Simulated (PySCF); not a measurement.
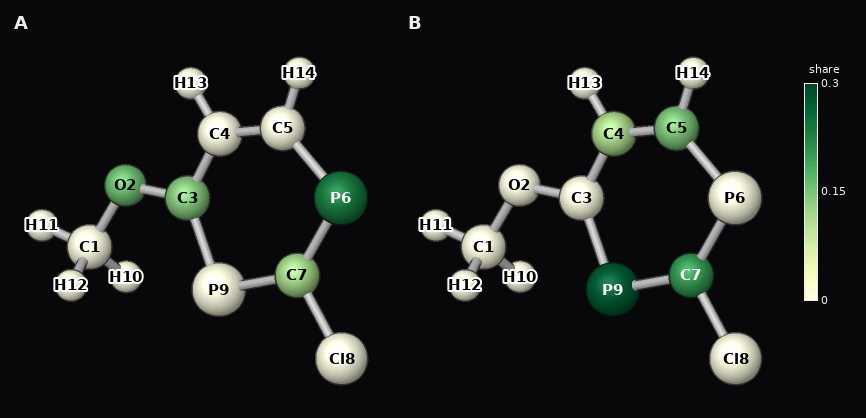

Each panel colours the atoms by their Löwdin share in one orbital (up to four of the largest shares; other atoms are shown as zero). The computed structure is the end point of a GFN2-xTB optimisation. No frequency run is at hand to confirm it as a minimum. Level of theory: CAM-B3LYP/def2-SVPD (PySCF 2.14.0).

Question: The panels show the HOMO, LUMO, in some order. Which is which?

Answer: A: HOMO, −7.91 eV; P6 0.24, O2 0.16, C3 0.14, C7 0.12
B: LUMO, −1.06 eV; P9 0.28, C7 0.20, C5 0.15, C4 0.11

The geometry is semi-empirical. Around P such bond lengths and angles can be off by a tenth of an ångström or more and by several degrees, and values that hang on the shape move with them.

The TDDFT CAM-B3LYP/def2-SVPD run behind this (14 atoms in its input) took 62 s of wall time on one thread of Arm Neoverse V1, with a peak memory of 1 GiB. The host was shared, so the time is rough.
